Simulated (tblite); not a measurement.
```xyz
15
charge 0, multiplicity 1
C    -2.0820    0.2874   -0.4179
C    -1.1062   -0.5666    0.3699
F    -1.3862   -0.4902    1.7035
F    -1.2634   -1.8794    0.0535
C     0.3333   -0.1693    0.1644
C     1.4029   -0.8860   -0.2008
F     1.5000   -2.1485   -0.5337
C     2.6193    0.0068   -0.2007
O     3.7451   -0.2512   -0.4600
O     2.1715    1.2396    0.1787
C     0.8149    1.2238    0.4054
O     0.1988    2.1885    0.7146
H    -3.0919   -0.0512   -0.1978
H    -1.9724    1.3261   -0.1197
H    -1.8881    0.1782   -1.4814
```

Work out the structure from the coordinates.

Formula C₆H₃F₃O₃. Its SMILES string is `CC(F)(F)C1=C(F)C(=O)OC1=O`. Independent rings (smallest set): 1 of 5 members. Among its groups: alkene, C–F bond. This geometry has C1 symmetry. Coordination: 2 C tetrahedral; 4 C trigonal planar; 1 O bent.

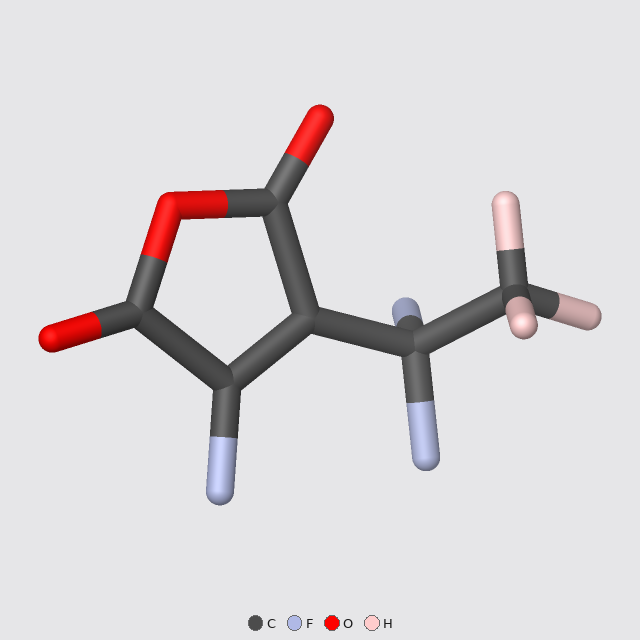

Simulated data, not a measurement (program: tblite).

Run time: the GFN2-xTB harmonic vibrations run behind this (15 atoms in its input) took 0.36 s of wall time on 2 threads of AMD EPYC 9R45, with a peak memory of 0.18 GiB. The host was shared with other jobs.
